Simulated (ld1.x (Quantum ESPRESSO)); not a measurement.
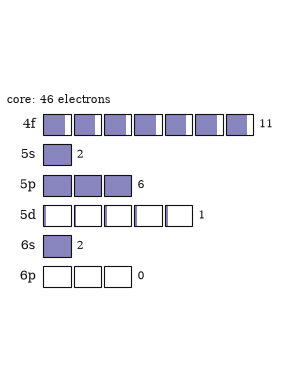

The valence shells of the reference configuration: a box for each of the 2l + 1 orbitals, shaded by the share of the shell that is filled, with the electron count at the right.

**Run report: Er, pseudopotential generation (part 1 of 2)**

Erbium (Er, Z = 68), core [Kr] 4d10, reference valence 4f11 5s2 5p6 5d1 6s2 6p0, valence charge 22. Computed at this level: PAW potential, PBE, fully relativistic, made with ld1.x (Quantum ESPRESSO) 7.5.

## Input file
```
 &input
   title='Er', zed=68., rel=2, dft='PBE', iswitch=3,
   config='[Xe] 4f11 5d1 6s2 6p0', rel_dist='average',
   nld=7, rlderiv=4.15, eminld=-6.0, emaxld=5.0, deld=0.02
 /
 &inputp
   pseudotype=3, lpaw=.true., tm=.true., lloc=-2, rcloc=1.85,
   nlcc=.true.,
   which_augfun='GAUSS', rmatch_augfun=1.05,
   file_pseudopw='Er.UPF', file_wfcaegen='ae.wfc', file_wfcncgen='nc.wfc', file_beta='beta', file_chi='chi', file_wfcusgen='us.wfc'
 /
8
5S  1  0   2.00   0.00  1.60  1.80  0.0
6S  2  0   2.00   0.00  1.60  1.80  0.0
5P  2  1   6.00   0.00  2.30  3.84  0.0
6P  3  1   0.00   0.00  2.30  3.84  0.0
5D  3  2   1.00   0.00  1.45  2.00  0.0
5D  3  2   0.00   0.80  1.45  2.00  0.0
4F  4  3  11.00   0.00  1.10  1.35  0.0
4F  4  3   0.00  -0.15  1.10  1.35  0.0
 &test
   configts(1)='4f11 5s2 5p6 5d1 6s2 6p0'
 /
```

## Input of the test run
```
 &input
   title='Er', zed=68., rel=2, dft='PBE', iswitch=2,
   config='[Xe] 4f11 5d1 6s2 6p0', rel_dist='average'
 /
 &test
   file_pseudo='Er.UPF', nconf=8,
   configts(1)='4f11 5s2 5p6 5d1 6s2 6p0',
   configts(2)='4f12 5s2 5p6 5d0 6s2 6p0',
   configts(3)='4f12 5s2 5p6 5d0 6s1 6p0',
   configts(4)='4f12 5s2 5p6 5d0 6s0 6p0',
   configts(5)='4f11 5s2 5p6 5d0 6s2 6p0',
   configts(6)='4f12 5s1 5p6 5d0 6s2 6p0',
   configts(7)='4f12 5s2 5p6 5d0 6s0 6p1',
   configts(8)='4f12 5s2 5p6 5d1 6s0 6p0'
 /
```

Hardware: 1 CPU thread, shared host.

Run as:
```bash
ld1.x < Er.in > Er.out
```

## The program's output
```
     Program LD1 v.7.5
     --------------------------- All-electron run ----------------------------

     Er
     dirac relativistic calculation

     atomic number is 68.00
     dft =PBE   lsd =0 sic =0 latt =0  beta=0.20 tr2=1.0E-14
     Exchange-correlation= PBE
                           (   1   4   3   4   0   0   0)
     mesh =1267 r(mesh) = 100.03222 a.u. xmin = -7.00 dx = 0.01250
     1 Ry =  13.60569312 eV, c = 137.03599908

     n l j   nl                  e(Ry)          e(Ha)          e(eV)
     Spin orbit split results
     1 0 0.5 1S 1( 2.00)     -4212.6176     -2106.3088    -57315.5820
     2 0 0.5 2S 1( 2.00)      -707.7293      -353.8646     -9629.1473
     2 1 0.5 2P 1( 2.00)      -674.0477      -337.0238     -9170.8859
     2 1 1.5 2P 1( 4.00)      -606.6582      -303.3291     -8254.0056
     3 0 0.5 3S 1( 2.00)      -159.0314       -79.5157     -2163.7324
     3 1 0.5 3P 1( 2.00)      -144.2677       -72.1338     -1962.8618
     3 1 1.5 3P 1( 4.00)      -130.1153       -65.0576     -1770.3083
     4 0 0.5 4S 1( 2.00)       -31.8138       -15.9069      -432.8490
     4 1 0.5 4P 1( 2.00)       -25.9133       -12.9566      -352.5678
     4 1 1.5 4P 1( 4.00)       -22.7194       -11.3597      -309.1129
     3 2 1.5 3D 1( 4.00)      -104.8930       -52.4465     -1427.1415
     3 2 2.5 3D 1( 6.00)      -101.8010       -50.9005     -1385.0725
     5 0 0.5 5S 1( 2.00)        -4.1091        -2.0545       -55.9068
     5 1 0.5 5P 1( 2.00)        -2.4841        -1.2420       -33.7973
     5 1 1.5 5P 1( 4.00)        -2.0662        -1.0331       -28.1117
     4 2 1.5 4D 1( 4.00)       -13.0115        -6.5058      -177.0311
     4 2 2.5 4D 1( 6.00)       -12.4294        -6.2147      -169.1107
     4 3 2.5 4F 1( 4.71)        -0.7424        -0.3712       -10.1005
     4 3 3.5 4F 1( 6.29)        -0.6578        -0.3289        -8.9492
     5 2 1.5 5D 1( 0.40)        -0.1668        -0.0834        -2.2701
     5 2 2.5 5D 1( 0.60)        -0.1449        -0.0724        -1.9708
     6 0 0.5 6S 1( 2.00)        -0.3244        -0.1622        -4.4139
     6 1 0.5 6P 1( 0.00)        -0.1132        -0.0566        -1.5407
     6 1 1.5 6P 1( 0.00)        -0.0923        -0.0462        -1.2560
     Averaged results
     1 0     1S 1( 2.00)     -4212.6176     -2106.3088    -57315.5820
     2 0     2S 1( 2.00)      -707.7293      -353.8646     -9629.1473
     2 1     2P 1( 6.00)      -629.1214      -314.5607     -8559.6324
     3 0     3S 1( 2.00)      -159.0314       -79.5157     -2163.7324
     3 1     3P 1( 6.00)      -134.8327       -67.4164     -1834.4928
     4 0     4S 1( 2.00)       -31.8138       -15.9069      -432.8490
     4 1     4P 1( 6.00)       -23.7840       -11.8920      -323.5978
     3 2     3D 1(10.00)      -103.0378       -51.5189     -1401.9001
     5 0     5S 1( 2.00)        -4.1091        -2.0545       -55.9068
     5 1     5P 1( 6.00)        -2.2055        -1.1027       -30.0069
     4 2     4D 1(10.00)       -12.6623        -6.3311      -172.2789
     4 3     4F 1(11.00)        -0.6940        -0.3470        -9.4426
     5 2     5D 1( 1.00)        -0.1537        -0.0768        -2.0905
     6 0     6S 1( 2.00)        -0.3244        -0.1622        -4.4139
     6 1     6P 1( 0.00)        -0.0993        -0.0496        -1.3509

     final scf error:  1.4E-15 reached in  33 iterations

     Etot =  -26199.098052 Ry,  -13099.549026 Ha, -356456.888193 eV

     Ekin =   28923.982101 Ry,   14461.991051 Ha,  393530.824365 eV
     Encl =  -64800.239614 Ry,  -32400.119807 Ha, -881652.174482 eV
     Eh   =   10234.956290 Ry,    5117.478145 Ha,  139253.674408 eV
     Exc  =    -557.796829 Ry,    -278.898415 Ha,   -7589.212485 eV

     normalization and overlap integrals

     s(1S/1S) =  1.000000  <r> =   0.0204  <r2> =    0.0006  r(max) =   0.0128
     s(2S/2S) =  1.000000  <r> =   0.0859  <r2> =    0.0088  r(max) =   0.0728
     s(2P/2P) =  1.000000  <r> =   0.0715  <r2> =    0.0063  r(max) =   0.0553
     s(2P/2P) =  1.000000  <r> =   0.0787  <r2> =    0.0075  r(max) =   0.0611
     s(3S/3S) =  1.000000  <r> =   0.2249  <r2> =    0.0579  r(max) =   0.2081
     s(3P/3P) =  1.000000  <r> =   0.2146  <r2> =    0.0536  r(max) =   0.1955
     s(3P/3P) =  1.000000  <r> =   0.2283  <r2> =    0.0605  r(max) =   0.2081
     s(4S/4S) =  1.000000  <r> =   0.5076  <r2> =    0.2911  r(max) =   0.4750
     s(4P/4P) =  1.000000  <r> =   0.5165  <r2> =    0.3039  r(max) =   0.4750
     s(4P/4P) =  1.000000  <r> =   0.5478  <r2> =    0.3415  r(max) =   0.5056
     s(3D/3D) =  1.000000  <r> =   0.2013  <r2> =    0.0476  r(max) =   0.1641
     s(3D/3D) =  1.000000  <r> =   0.2055  <r2> =    0.0495  r(max) =   0.1683
     s(5S/5S) =  1.000000  <r> =   1.2365  <r2> =    1.7217  r(max) =   1.1113
     s(5P/5P) =  1.000000  <r> =   1.3879  <r2> =    2.1919  r(max) =   1.1978
     s(5P/5P) =  1.000000  <r> =   1.4943  <r2> =    2.5447  r(max) =   1.2911
     s(4D/4D) =  1.000000  <r> =   0.5756  <r2> =    0.3847  r(max) =   0.5056
     s(4D/4D) =  1.000000  <r> =   0.5866  <r2> =    0.3995  r(max) =   0.5184
     s(4F/4F) =  1.000000  <r> =   0.7690  <r2> =    0.7824  r(max) =   0.5056
     s(4F/4F) =  1.000000  <r> =   0.7837  <r2> =    0.8174  r(max) =   0.5056
     s(5D/5D) =  1.000000  <r> =   2.7914  <r2> =    9.8424  r(max) =   1.8552
     s(5D/5D) =  1.000000  <r> =   2.9344  <r2> =   10.9266  r(max) =   1.9022
     s(6S/6S) =  1.000000  <r> =   3.7888  <r2> =   16.3641  r(max) =   3.2155
     s(6P/6P) =  1.000000  <r> =   5.1916  <r2> =   31.2893  r(max) =   4.1808
     s(6P/6P) =  1.000000  <r> =   5.6256  <r2> =   36.7504  r(max) =   4.5064

     ------------------------ End of All-electron run ------------------------

     --------------------- Generating PAW atomic setup --------------------

      Generating local potential from pseudized AE potential:
      Matching radius rcloc =   1.8500
      Enforcing V''(0)=0 (lloc=-2)

      Local pseudo, rcloc= 1.832 Estimated cut-off energy=     9.53 Ry

      Computing core charge for nlcc:

       r > 0.69 : true rho core
       r < 0.69 : rho core = a sin(br)/r    a=  66.16  b=   3.74

      Integrated core pseudo-charge :  17.08

     Fully relativistic calculation: |psi|^2

     Wfc 5S LC norm =  0.99968781 SC norm =  0.00031219 missing  0.00000000
     Speed at rcutus      0.634 a.u.,  v/c =  0.004627,  (v/c)^2 = -0.00002140

     Wfc 6S LC norm =  0.99996805 SC norm =  0.00003103 missing  0.00000092
     Speed at rcutus      0.321 a.u.,  v/c =  0.002340,  (v/c)^2 =  0.00000548

     Wfc 5P LC norm =  0.99975313 SC norm =  0.00024687 missing  0.00000000
     Speed at rcutus      0.056 a.u.,  v/c =  0.000411,  (v/c)^2 = -0.00000017

     Wfc 5P LC norm =  0.99978577 SC norm =  0.00021422 missing  0.00000000
     Speed at rcutus      0.076 a.u.,  v/c =  0.000551,  (v/c)^2 = -0.00000030

     Wfc 6P LC norm =  0.99998389 SC norm =  0.00001604 missing  0.00000008
     Speed at rcutus      0.298 a.u.,  v/c =  0.002171,  (v/c)^2 =  0.00000472

     Wfc 6P LC norm =  0.99998617 SC norm =  0.00001203 missing  0.00000180
     Speed at rcutus      0.284 a.u.,  v/c =  0.002074,  (v/c)^2 =  0.00000430

     Wfc 5D LC norm =  0.99993265 SC norm =  0.00006734 missing  0.00000001
     Speed at rcutus      0.846 a.u.,  v/c =  0.006174,  (v/c)^2 =  0.00003812

     Wfc 5D LC norm =  0.99993868 SC norm =  0.00006023 missing  0.00000109
     Speed at rcutus      0.829 a.u.,  v/c =  0.006053,  (v/c)^2 =  0.00003664

     Wfc 4F LC norm =  0.99932945 SC norm =  0.00067055 missing  0.00000000
     Speed at rcutus      1.045 a.u.,  v/c =  0.007626,  (v/c)^2 =  0.00005816

     Wfc 4F LC norm =  0.99934520 SC norm =  0.00065479 missing  0.00000000
     Speed at rcutus      1.076 a.u.,  v/c =  0.007852,  (v/c)^2 =  0.00006165
      Wfc-us  5S rcutus= 1.787  Estimated cut-off energy=    16.77 Ry
      Wfc-us  6S rcutus= 1.787  Estimated cut-off energy=    32.46 Ry
      Wfc-us  5P rcutus= 3.879  Estimated cut-off energy=     6.22 Ry
      Wfc-us  5P rcutus= 3.879  Estimated cut-off energy=     6.13 Ry
      Wfc-us  6P rcutus= 3.879  Estimated cut-off energy=     4.90 Ry
      Wfc-us  6P rcutus= 3.879  Estimated cut-off energy=     4.82 Ry
      Wfc-us  5D rcutus= 2.025  Estimated cut-off energy=    27.25 Ry
      Wfc-us  5D rcutus= 2.025  Estimated cut-off energy=    27.16 Ry
      Wfc-us  5D rcutus= 2.025  Estimated cut-off energy=    29.83 Ry
      Wfc-us  5D rcutus= 2.025  Estimated cut-off energy=    29.52 Ry
      Wfc-us  4F rcutus= 1.357  Estimated cut-off energy=    86.90 Ry
      Wfc-us  4F rcutus= 1.357  Estimated cut-off energy=    86.79 Ry
      Wfc-us  4F rcutus= 1.357  Estimated cut-off energy=   102.41 Ry
      Wfc-us  4F rcutus= 1.357  Estimated cut-off energy=    97.88 Ry

     Required augmentation: GAUSS   radius:    1.050000
     Message from routine us2paw:
     GAUSS augmentation functions are ususally harder than BESSEL; use BESSEL instead unless you have discontinuity in local potential

     Estimated PAW energy = -888.644787 Ryd

     The PAW screened D coefficients
     3.06340     1.01385     0.00000     0.00000     0.00000     0.00000
     0.00000     0.00000     0.00000     0.00000     0.00000     0.00000
     0.00000     0.00000
     1.01385     0.29882     0.00000     0.00000     0.00000     0.00000
     0.00000     0.00000     0.00000     0.00000     0.00000     0.00000
     0.00000     0.00000
     0.00000     0.00000    -2.39377     0.00000    -0.15343     0.00000
     0.00000     0.00000     0.00000     0.00000     0.00000     0.00000
     0.00000     0.00000
     0.00000     0.00000     0.00000    -1.91762     0.00000    -0.16318
     0.00000     0.00000     0.00000     0.00000     0.00000     0.00000
     0.00000     0.00000
     0.00000     0.00000    -0.15343     0.00000     0.17464     0.00000
     0.00000     0.00000     0.00000     0.00000     0.00000     0.00000
     0.00000     0.00000
     0.00000     0.00000     0.00000    -0.16318     0.00000     0.11966
     0.00000     0.00000     0.00000     0.00000     0.00000     0.00000
     0.00000     0.00000
     0.00000     0.00000     0.00000     0.00000     0.00000     0.00000
    -0.09120     0.00000    -0.09335     0.00000     0.00000     0.00000
     0.00000     0.00000
     0.00000     0.00000     0.00000     0.00000     0.00000     0.00000
     0.00000    -0.05908     0.00000    -0.06560     0.00000     0.00000
     0.00000     0.00000
     0.00000     0.00000     0.00000     0.00000     0.00000     0.00000
    -0.09335     0.00000    -0.08983     0.00000     0.00000     0.00000
     0.00000     0.00000
     0.00000     0.00000     0.00000     0.00000     0.00000     0.00000
     0.00000    -0.06560     0.00000    -0.06733     0.00000     0.00000
     0.00000     0.00000
     0.00000     0.00000     0.00000     0.00000     0.00000     0.00000
     0.00000     0.00000     0.00000     0.00000    -4.03300     0.00000
    -1.99307     0.00000
     0.00000     0.00000     0.00000     0.00000     0.00000     0.00000
     0.00000     0.00000     0.00000     0.00000     0.00000    -4.00055
     0.00000    -1.98834
     0.00000     0.00000     0.00000     0.00000     0.00000     0.00000
     0.00000     0.00000     0.00000     0.00000    -1.99307     0.00000
    -0.99234     0.00000
     0.00000     0.00000     0.00000     0.00000     0.00000     0.00000
     0.00000     0.00000     0.00000     0.00000     0.00000    -1.98834
     0.00000    -0.98961

     The PAW descreened D coefficients (US)
    -4.84448    -1.68717     0.00000     0.00000     0.00000     0.00000
     0.00000     0.00000     0.00000     0.00000     0.00000     0.00000
     0.00000     0.00000
    -1.68717    -0.60362     0.00000     0.00000     0.00000     0.00000
     0.00000     0.00000     0.00000     0.00000     0.00000     0.00000
     0.00000     0.00000
     0.00000     0.00000    26.26260     0.00000     3.33096     0.00000
     0.00000     0.00000     0.00000     0.00000     0.00000     0.00000
     0.00000     0.00000
     0.00000     0.00000     0.00000    26.02950     0.00000     4.11579
     0.00000     0.00000     0.00000     0.00000     0.00000     0.00000
     0.00000     0.00000
     0.00000     0.00000     3.33096     0.00000    -1.55900     0.00000
     0.00000     0.00000     0.00000     0.00000     0.00000     0.00000
     0.00000     0.00000
     0.00000     0.00000     0.00000     4.11579     0.00000    -0.85992
     0.00000     0.00000     0.00000     0.00000     0.00000     0.00000
     0.00000     0.00000
     0.00000     0.00000     0.00000     0.00000     0.00000     0.00000
    -0.17493     0.00000    -0.09924     0.00000     0.00000     0.00000
     0.00000     0.00000
     0.00000     0.00000     0.00000     0.00000     0.00000     0.00000
     0.00000    -0.22645     0.00000    -0.16875     0.00000     0.00000
     0.00000     0.00000
     0.00000     0.00000     0.00000     0.00000     0.00000     0.00000
    -0.09924     0.00000    -0.02458     0.00000     0.00000     0.00000
     0.00000     0.00000
     0.00000     0.00000     0.00000     0.00000     0.00000     0.00000
     0.00000    -0.16875     0.00000    -0.10680     0.00000     0.00000
     0.00000     0.00000
     0.00000     0.00000     0.00000     0.00000     0.00000     0.00000
     0.00000     0.00000     0.00000     0.00000     8.70480     0.00000
     4.89849     0.00000
     0.00000     0.00000     0.00000     0.00000     0.00000     0.00000
     0.00000     0.00000     0.00000     0.00000     0.00000     8.55089
     0.00000     4.82641
     0.00000     0.00000     0.00000     0.00000     0.00000     0.00000
     0.00000     0.00000     0.00000     0.00000     4.89849     0.00000
     2.81552     0.00000
     0.00000     0.00000     0.00000     0.00000     0.00000     0.00000
     0.00000     0.00000     0.00000     0.00000     0.00000     4.82641
     0.00000     2.73809

     ------------------- End of pseudopotential generation -------------------
```

(Continued in part 2.) Outcome of the run: generated; ld1.x warns of wrong node counts.

The calculation behind this took 6.4 s (wall time) on one thread (processor not recorded).
